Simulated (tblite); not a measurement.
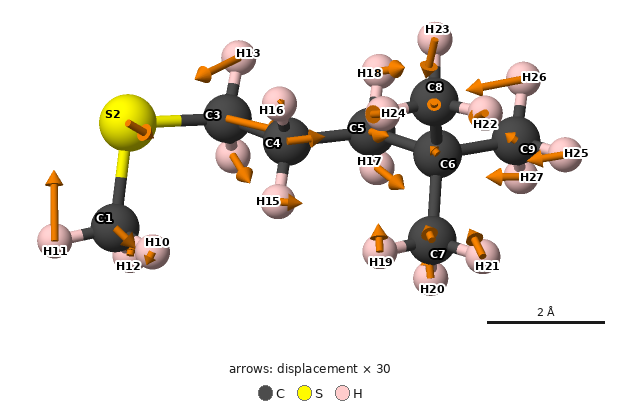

This is a relaxation of C$_{8}$H$_{18}$S. The starting structure is drawn; orange arrows show the displacements, 30 times their true length. The two geometries are superimposed by the best rigid fit.

A ball-and-stick model, seen at a tilt.

Level of theory: GFN2-xTB geometry optimisation, gas phase (tblite 0.8.0). 

Question: What happened in the run?

Answer: The atom that moves furthest after the best rigid fit is an H atom (0.041 Å). By element the largest moves are H 0.041 Å, C 0.038 Å, S 0.023 Å. Near-neighbour distances that change, for instance: C–C 1.546 → 1.521 Å, C–C 1.561 → 1.540 Å, C–H 1.106 → 1.090 Å, C–H 1.084 → 1.091 Å. Among the angles between lasting bonds that change: S–C–H 107.8° → 104.7°, S–C–H 109.3° → 106.6°, S–C–H 109.8° → 107.6°. After 21 geometry steps the energy has fallen by 6.96 kJ/mol. Cost: 0.29 s on 1 thread of Intel(R) Xeon(R) Processor (shared host).
